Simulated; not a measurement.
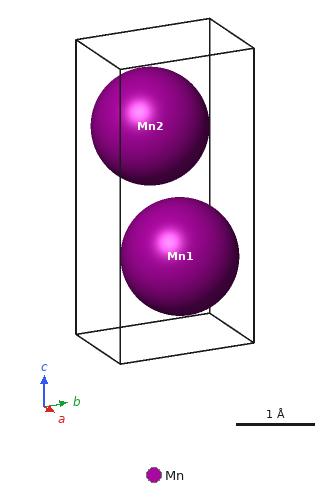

**Figure 1.** The structure as given in the input (spheres-only view of the cell of the calculation, seen slightly off an axis; atoms are numbered from 1 in the order of the input). An atom can appear more than once, as a periodic image.

**Run report: Mn, geometry relaxation (part 1 of 2)**

- system: Mn (P6₃/mmc, 2 atoms in the cell)
- method: DFT, LDA, PAW with the program's default frozen-core files, scalar-relativistic, spin-polarised

Its volume is 0.95 times that of the source entry. It belongs to a series of runs on one base structure; here: shape and atoms relaxed at 0.95 of the volume. Figures and captions count atoms from 1; the log counts them from 0 in places.

### Output
```
Engine: dft, aarch64-unknown-linux-gnu
Pseudopotentials: kind: paw
Pseudopotential: Mn, paw, valence charge 15, recommended cutoff 420 eV (normal), Mn.paw
Functional definition: SPW92
  exchange = slater_x
  correlation = pw_c
Crystal: 2 atoms, lattice volume = 19.087 Å³
Basis set: ecut = 420 eV, 373 PW (Γ)
Bands: 22, of which v1, the nominal top of the filled ones, is band 15 counted from 1 (14 counted from 0)
Symmetry: 24 space group operations
Space group: P63/mmc (ITA 194), of the structure as read, at distance tolerance 2.7e-5 Å
Magnetic group: BNS 194.263 (UNI 1493), of the structure as read, at distance tolerance 2.7e-5 Å
k-points: 264 of 4400
Non-local potential: Mn, projectors of the file, l = 0: 3, l = 1: 2, l = 2: 3, l = 3: 1
PAW form: soft (Blöchl's): semilocal exchange-correlation on the pseudo side does not see the compensation charge
PAW frozen core: Mn, regenerated for the run's functional, and the local potential with it (the file was generated under x = pbe(κ = 0.804, μ = 0.2195149727645171), c = pbe(β = 0.06672455060314922))
PAW one-centre angular grid: Mn, 590 points (default); XC on 64 Gauss nodes
Initial density: superposition of atomic densities (chi_scale 0.1, normalization cell)
Starting moments: Σ|m| = 6 μB on 2 of 2 sites
Initial wavefunctions: pseudopotential atomic-orbital guess
Functional: x = slater, c = lda
SCF iter   1: F=—  HF=-7679.362812 eV  |F-HF|=—  |Δ(HF+E_count)|=         —  Δρ=2.10e-1 (↑2.10e-1 ↓6.64e-2)  dr2=5.01e0  dr2_m=2.56e0  M=3.618 μB ∫|m|=3.634 μB  β_m=0.30  ethr=3.10e-3  ⟨swp⟩=3.6  Hψ=41186  notcnv=0
Mixer restart at iter 1: flushing history
preconditioner: auto → none  [metal: Δε(μ)=0.001 eV  Ē_g=9.382 eV  σ=0.080 eV  W_gap=0.00  n_scr=2 (ndim 8)  ℏωp=31.8 eV  f_vac=0.000  D(μ)=2.80/eV (n_scr^D=36)  sad-step TF]
SCF iter   2: F=—  HF=-7678.226637 eV  |F-HF|=—  |Δ(HF+E_count)|=    1.14e0  Δρ=1.14e-1 (↑1.14e-1 ↓5.85e-2)  dr2=8.12e-1  dr2_m=1.19e0  M=3.605 μB ∫|m|=3.617 μB  β_m=0.47  ethr=3.10e-3  ⟨swp⟩=3.5  Hψ=26238  notcnv=0  defer=512
SCF iter   3: F=—  HF=-7680.510942 eV  |F-HF|=—  |Δ(HF+E_count)|=    2.28e0  Δρ=7.01e-2 (↑7.01e-2 ↓5.83e-2)  dr2=3.70e-2  dr2_m=7.15e-1  M=2.971 μB ∫|m|=2.981 μB  β_m=0.36  ethr=2.71e-3  ⟨swp⟩=2.0  Hψ=13830  notcnv=0  defer=513
SCF iter   4: F=—  HF=-7683.380651 eV  |F-HF|=—  |Δ(HF+E_count)|=         —  Δρ=1.96e-1 (↑1.96e-1 ↓1.65e-1)  dr2=1.71e-1  dr2_m=5.70e0  M=0.203 μB ∫|m|=0.207 μB  β_m=1.00  ethr=1.23e-4  ⟨swp⟩=2.5  Hψ=20247  notcnv=0  defer=404
Mixer restart at iter 4: flushing history
SCF iter   5: F=—  HF=-7683.091053 eV  |F-HF|=—  |Δ(HF+E_count)|=   2.90e-1  Δρ=6.37e-2 (↑4.50e-2 ↓6.37e-2)  dr2=1.42e0  dr2_m=1.77e-2  M=0.077 μB ∫|m|=0.078 μB  β_m=0.73  ethr=1.67e-4  ⟨swp⟩=3.5  Hψ=28544  notcnv=0  defer=387
SCF iter   6: F=—  HF=-7683.711682 eV  |F-HF|=—  |Δ(HF+E_count)|=   6.21e-1  Δρ=8.08e-2 (↑8.08e-2 ↓6.84e-2)  dr2=2.57e0  dr2_m=7.72e-3  M=0.021 μB ∫|m|=0.022 μB  β_m=0.39  ethr=1.67e-4  ⟨swp⟩=4.2  Hψ=36978  notcnv=0  defer=21
SCF iter   7: F=—  HF=-7682.697810 eV  |F-HF|=—  |Δ(HF+E_count)|=    1.01e0  Δρ=2.32e-2 (↑2.32e-2 ↓1.18e-2)  dr2=1.34e-1  dr2_m=6.56e-3  M=0.026 μB ∫|m|=0.026 μB  β_m=0.76  ethr=1.67e-4  ⟨swp⟩=3.1  Hψ=30195  notcnv=0  defer=130
SCF iter   8: F=—  HF=-7682.638493 eV  |F-HF|=—  |Δ(HF+E_count)|=   5.93e-2  Δρ=2.15e-3 (↑2.15e-3 ↓8.03e-4)  dr2=2.49e-4  dr2_m=2.83e-4  M=-0.006 μB ∫|m|=0.006 μB  β_m=0.88  ethr=1.67e-4  ⟨swp⟩=3.1  Hψ=25591  notcnv=0  defer=301
SCF iter   9: F=—  HF=-7682.637853 eV  |F-HF|=—  |Δ(HF+E_count)|=   6.40e-4  Δρ=2.26e-4 (↑2.26e-4 ↓6.79e-5)  dr2=6.20e-6  dr2_m=1.72e-6  M=0.000 μB ∫|m|=0.000 μB  β_m=0.88  ethr=8.31e-7  ⟨swp⟩=2.0  Hψ=22537  notcnv=0  defer=297
SCF iter  10: F=—  HF=-7682.637863 eV  |F-HF|=—  |Δ(HF+E_count)|=   1.08e-5  Δρ=2.94e-5 (↑2.36e-5 ↓2.94e-5)  dr2=4.02e-7  dr2_m=1.63e-9  M=-0.000 μB ∫|m|=0.000 μB  β_m=0.89  ethr=2.07e-8  ⟨swp⟩=2.8  Hψ=19850  notcnv=0  defer=297
SCF iter  11: F=—  HF=-7682.637865 eV  |F-HF|=—  |Δ(HF+E_count)|=   1.05e-6  Δρ=1.85e-5 (↑1.85e-5 ↓1.80e-5)  dr2=1.80e-7  dr2_m=7.39e-11  M=-0.000 μB ∫|m|=0.000 μB  β_m=0.93  ethr=1.34e-9  ⟨swp⟩=2.2  Hψ=14717  notcnv=0  defer=297
SCF iter  12: F=—  HF=-7682.637865 eV  |F-HF|=—  |Δ(HF+E_count)|=   7.35e-8  Δρ=4.16e-6 (↑3.98e-6 ↓4.16e-6)  dr2=8.87e-9  dr2_m=1.82e-12  M=-0.000 μB ∫|m|=0.000 μB  β_m=0.92  ethr=5.99e-10  ⟨swp⟩=2.0  Hψ=14872  notcnv=0  defer=297
SCF iter  13: F=-7682.637865 eV  HF=-7682.637865 eV  |F-HF|=8.55e-11  |Δ(HF+E_count)|=   1.80e-9  Δρ=4.69e-7 (↑4.67e-7 ↓4.69e-7)  dr2=1.21e-10  dr2_m=8.57e-15  M=-0.000 μB ∫|m|=0.000 μB  ethr=2.96e-11  ⟨swp⟩=5.6  Hψ=61591  notcnv=0
WARN: the starting moments were not kept: the SCF closed with an absolute magnetisation of 6.3e-8 μB, where they sum to 6 μB in size (2 sites). That is at most 0.1 of that sum. Measured as dr2_m measures the in/out step, that magnetisation stands 1.0e-15 eV from none, at or under the dr2_threshold of 1.0e-7 eV: it is no larger than a step whose dr2_m would equal this threshold. The system may hold no moment; this SCF shows only that its start led to no more than that. To try another start: raise the starting moments (crystal.atoms[].spin, magnetization.per_species, magnetization.initial_magnetization, or on a non-collinear deck that types none of these the spinor_matrix: blocks that start its atoms; where the total moment is fixed, keep their sum and leave initial_magnetization as it is; typed ones take the place of any that the run laid by itself, positive ones on a crystal's lanthanoids without a Hubbard term where scf.initial_density.shell_occupations: [] is typed) or, if the notice of its spin-set hold's release reads "site moments contracting" or "site moments show no strong build", lengthen the hold (scf.mixing.spin_hold: { on: { confirm: 4 } }). Each may lead to a state that holds a moment. A second SCF, from the converged charge density, with the starting moments and any scf.initial_density.shell_occupations laid on it anew, would have followed, and was not run: the deck does not ask for one (magnetization.retry_lost_moments is false, the default). To let it run, set magnetization.retry_lost_moments: true and run the deck again, where that key's refused combinations let it; where memory then withholds it, that run's warning says so.
SCF 1 converged in 13 iterations: F = -7682.637865 eV  dr2 = 1.21e-10
  greatest PAW one-centre occupation: 1.000 electrons in one spin orbital (limit 2), on the Mn atom at site 1 (counted from 0), in its partial waves of l = 0
relax step   1: F+E_penalty+E_count = -7682.63786461 eV  Δ(F+E_penalty+E_count) = +0.000e0 eV  max|allowed force component| = 1.735e-17 eV/Å  Δτ_max = 0.0000 Å  P = +18.973 GPa  Ω = 19.087 Å³  fix = [volume]  reactions: volume +18.973 GPa  (13 SCF iters, dr2 threshold 1.00e-7 eV, accepted)
Initial density: handed on by an earlier stage of this run
Starting moments: Σ|m| = 6 μB on 2 of 2 sites; this step starts from the density that it was given
Initial wavefunctions: pseudopotential atomic-orbital guess (no wavefunctions were taken with the density)
iter 1 solved again at ethr=8.37e-9 eV; its pass at ethr=3.10e-3 eV (dr2=2.51e-6 eV) is discarded
SCF iter   1: F=—  HF=-7682.637865 eV  |F-HF|=—  |Δ(HF+E_count)|=         —  Δρ=2.26e-7 (↑2.26e-7 ↓2.21e-7)  dr2=2.26e-11  dr2_m=1.05e-14  M=0.000 μB ∫|m|=0.000 μB  β_m=0.65  ethr=8.37e-9  ⟨swp⟩=3.7  Hψ=79662  notcnv=0
eigensolver tolerance schedule: the retry pair's looser diagonalisation over-reported the residual by 111149.65 of it (diagonalisation noise at 0.43 of the residual, at the tolerance the schedule requests for it); recorded, not acted on — ethr = c·dr2/N_el stays at c = 1.0e-1
preconditioner: auto → none  [metal: Δε(μ)=0.006 eV  Ē_g=8.444 eV  σ=0.080 eV  W_gap=0.02  n_scr=2 (ndim 8)  ℏωp=31.8 eV  f_vac=0.000  D(μ)=2.29/eV (n_scr^D=34)]
SCF iter   2: F=—  HF=-7682.637865 eV  |F-HF|=—  |Δ(HF+E_count)|=  6.58e-10  Δρ=1.30e-7 (↑1.30e-7 ↓1.28e-7)  dr2=3.86e-12  dr2_m=2.35e-15  M=0.000 μB ∫|m|=0.000 μB  β_m=0.41  ethr=1.00e-12  ⟨swp⟩=3.1  Hψ=25632  notcnv=0
SCF iter   3: F=—  HF=-7682.637865 eV  |F-HF|=—  |Δ(HF+E_count)|=  6.37e-12  Δρ=6.77e-8 (↑6.77e-8 ↓6.67e-8)  dr2=2.64e-12  dr2_m=1.53e-15  M=0.000 μB ∫|m|=0.000 μB  β_m=0.59  ethr=1.00e-12  ⟨swp⟩=1.0  Hψ=11616  notcnv=0
SCF iter   4: F=—  HF=-7682.637865 eV  |F-HF|=—  |Δ(HF+E_count)|=  1.64e-11  Δρ=2.49e-8 (↑2.48e-8 ↓2.49e-8)  dr2=2.81e-13  dr2_m=1.47e-16  M=0.000 μB ∫|m|=0.000 μB  β_m=0.58  ethr=1.00e-12  ⟨swp⟩=1.0  Hψ=11616  notcnv=0
SCF iter   5: F=-7682.637865 eV  HF=-7682.637865 eV  |F-HF|=0.00e0  |Δ(HF+E_count)|=  7.28e-12  Δρ=4.95e-8 (↑4.92e-8 ↓4.95e-8)  dr2=9.58e-13  dr2_m=2.65e-17  M=0.000 μB ∫|m|=0.000 μB  ethr=1.00e-12  ⟨swp⟩=3.5  Hψ=43619  notcnv=0
the starting moments were not kept: the SCF closed with an absolute magnetisation of 3.1e-9 μB, where they sum to 6 μB in size (2 sites). That is at most 0.1 of that sum. Measured as dr2_m measures the in/out step, that magnetisation stands 6.7e-18 eV from none, at or under the dr2_threshold of 1.3e-11 eV: it is no larger than a step whose dr2_m would equal this threshold.
SCF 2 converged in 5 iterations: F = -7682.637865 eV  dr2 = 9.58e-13
relax step   2: F+E_penalty+E_count = -7682.63786461 eV  Δ(F+E_penalty+E_count) = -5.821e-11 eV  max|allowed force component| = 1.388e-17 eV/Å  Δτ_max = 0.0000 Å  P = +18.973 GPa  Ω = 19.087 Å³  fix = [volume]  reactions: volume +18.973 GPa  stress off target by 1.54e-2 GPa on what of the cell is left free  SCF on the basis re-selected at this cell (its energy is not comparable with the rows above)  (5 SCF iters)
```

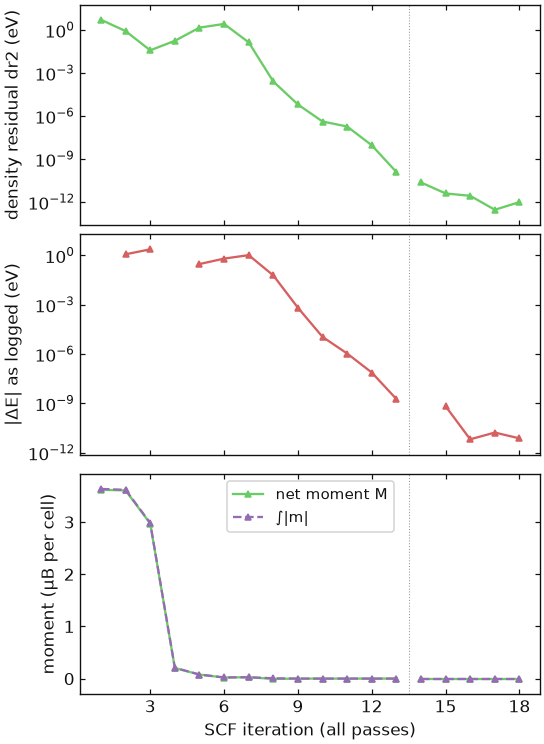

**Figure 2.** Convergence of the self-consistent field: density residual dr2, size of the energy change and magnetic moment against the SCF iteration. The dotted lines part the SCF passes of the relaxation: geometry steps, rejected trials and re-solves on a re-selected basis. The passes take 13 and 5 iterations. The net moment goes from 3.6 to 0.0 μB per cell, and ∫|m| falls to zero.

```
basis re-selected at this cell: Δ(F+E_penalty+E_count) = -5.821e-11 eV, ΔP = -0.000 GPa vs the last step (what re-selecting the basis moved, of the pressure what is left beyond the Pulay correction that the steps carried, after the strain that the cell walked since its last selection, with what the two solves' SCF thresholds leave and, on support functions, any second-order correction that the steps lacked; it is no measure of the basis error at this ecutwfc). This SCF's stress stands 1.54e-2 GPa from its target on what of the cell is left free (relax.cell.stress_tol is 4.00e-2 GPa) and its largest allowed force component is 1.39e-17 eV/Å (relax.f_tol is 5.00e-3 eV/Å): within both
SCF converged after 5 iterations
Magnetization: 0.0000 μB (15.0000 up, 15.0000 down)
Absolute magnetization: 0.0000 μB (∫|ρ↑−ρ↓|, with the PAW one-centre terms)
Spin contamination: 0.0000 ħ² per cell (⟨S²⟩ above its minimum at these occupations)
Per-site moments (μB) at R_I (Å): [(1.4028576182639202e-9, 0.9781304241104921), (1.4028574770019926e-9, 0.9781304241104921)]
Free energy (F): -7682.637865 eV
Harris-Foulkes:  -7682.637865 eV  (|F-HF|=0.00e0)
Internal energy: -7682.588554 eV  (E = F + TS)
E sigma→0 (E₀):  -7682.613209 eV
Entropy (-TS):   -0.049311 eV (-24.655 meV/atom)
Fermi energy:    22.796467 eV
--- Per-component energies (eV) ---
  E_band       = -234.030933
  E_kinetic    = 626.533642
  E_local      = -2882.028918  (includes V_loc(G=0)·N_el)
  E_nonlocal   = 481.654384
  E_hartree    = 1213.413471
  E_xc         = -233.898405
  E_vxc        = -301.180559  (∫ρ·V_xc dr)
  E_paw        = -2477.598886  (= ΣΔE_a)
  E_vpaw       = -585.836332  (= ΣTr[D̂ρ^β])
  E_aug_tail   = -0.000022  (compensation charges beyond the density's cutoff)
  E_ewald      = -4411.431725
  E_core_change = 0.767906  (= ΣΔE_core)
  E_smearing   = -0.049311  (= −TS)
  E_closure    = 0.000000  (closes the sum)
  Σ components = -7682.637865   (vs F -7682.637865, Δ=0.00e0)
```

Time and hardware: the run behind this (2 atoms in its input) took 44 s of wall time on one thread of Arm Neoverse V1, with a peak memory of 0.46 GiB. The command was `dft run input.yaml --threads 1 --pin off --max-ram 3072MiB --backend cpu --events-out ev --progress --plain --runs-dir out`. The host was shared, and the program was a development build.
